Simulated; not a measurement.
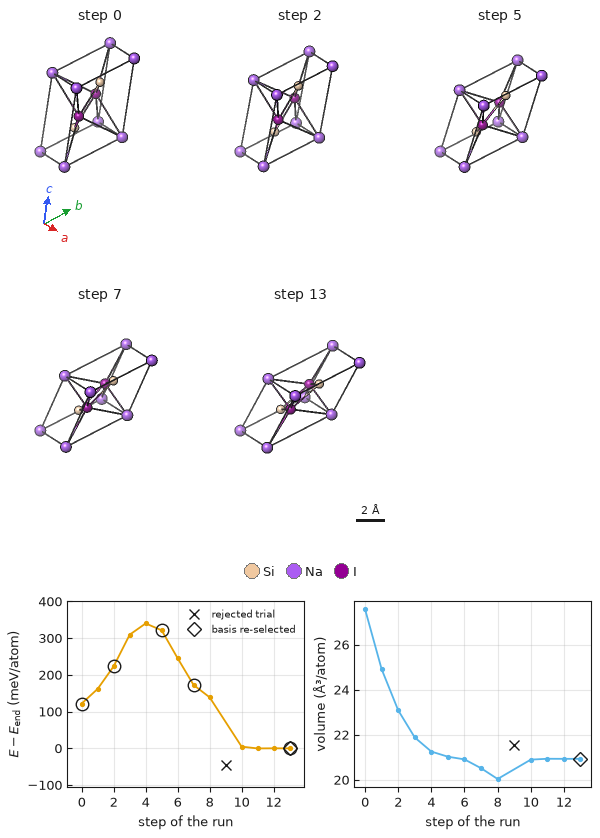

Frames of a relaxation of solid NaSi2I2 (a generated structure, set up in I4/mmm), marked on the history of the run. A ball-and-stick model of the cell of the calculation, seen slightly off an axis.

The start is a swapped structure.

Level of theory: DFT, PAW plane waves, r2SCAN. Set-up: plane-wave cutoff 500 eV; k-point mesh 6 × 6 × 6; occupations cold; smearing width 0.0501 eV; no spin polarisation; cell and atoms relaxed; at most 40 steps.

> Describe the path.

The energy falls by 122 meV per atom in 11 accepted moves (13 points after the start). With the target pressure of 20 GPa, the enthalpy E + pV changes by −950 meV per atom. The largest force component goes from 1.5 to 0.0019 eV/Å. Pressure: 5.30 GPa at the start and 20.00 GPa at the end. The line search rejected the trial step at point 9 of the run, counted from 0. The SCF was repeated once at an unchanged geometry on a basis and grid sized afresh for the cell, which shifted the energy by 0.1 meV per atom at most. The largest moves relative to the cell, 0.25 Å, are those of Si atoms. I and Na stay in place. The drawn cell changes as follows: a = b 4.811 → 5.365 Å (+11.5 %), c 6.858 → 5.255 Å (−23.4 %), α 69.5° → 59.3°, β 69.5° → 59.3°; the volume changes by −24.1 %. Among the contacts that change: Na–Si 4.573 → 2.539 Å, I–Na 3.828 → 3.241 Å, Si–Si 2.763 → 2.196 Å, I–I 3.402 → 3.793 Å. New near contacts form: Si–Si (2.76 → 2.20 Å). Among the angles between lasting bonds that change: I–Si–I 112.9° → 149.9°, Si–I–Si 112.9° → 149.9°, Si–I–Si 107.8° → 93.9°. The space group stays I4/mmm (No. 139). Energy changes below include the shifts from bases selected anew. From step 0 to 2: Si atoms move most (0.19 Å), volume −16.3 %, energy +102 meV per atom. From step 2 to 5: Si atoms move most (0.16 Å), volume −8.9 %, energy +97.9 meV per atom. From step 5 to 7: Si atoms move most (0.14 Å), volume −2.4 %, energy −149 meV per atom. From step 7 to 13: Si atoms move most (0.12 Å), volume +2.0 %, energy −172 meV per atom.

```tsv
step	E − E(0), meV/atom	largest force component, eV/Å	pressure, GPa	volume, Å³/atom	note
0	0.00	1.4655	5.30	27.570	
1	40.08	1.5749	9.67	24.913	
2	101.52	0.8271	15.00	23.087	
3	187.54	0.7215	18.75	21.882	
4	218.18	0.1358	20.69	21.257	
5	199.40	1.0812	22.37	21.029	
6	123.33	1.0214	22.24	20.911	
7	50.32	1.6985	23.18	20.519	
8	16.98	1.7159	25.10	20.041	
9	-166.98	1.8572	16.84	21.563	rejected
10	-117.35	0.1305	20.17	20.900	
11	-122.30	0.0015	19.98	20.938	
12	-121.94	0.0019	20.00	20.935	
13	-122.08	0.0019	20.00	20.935	same geometry, new basis
```

The run behind this (5 atoms in its input) took 3 min of wall time on 2 threads (processor not recorded). Command: `dft run input.yaml --threads 2 --pin off --max-ram 2560MiB --backend cpu --events-out ev --progress --plain --runs-dir out`. The program was a development build.
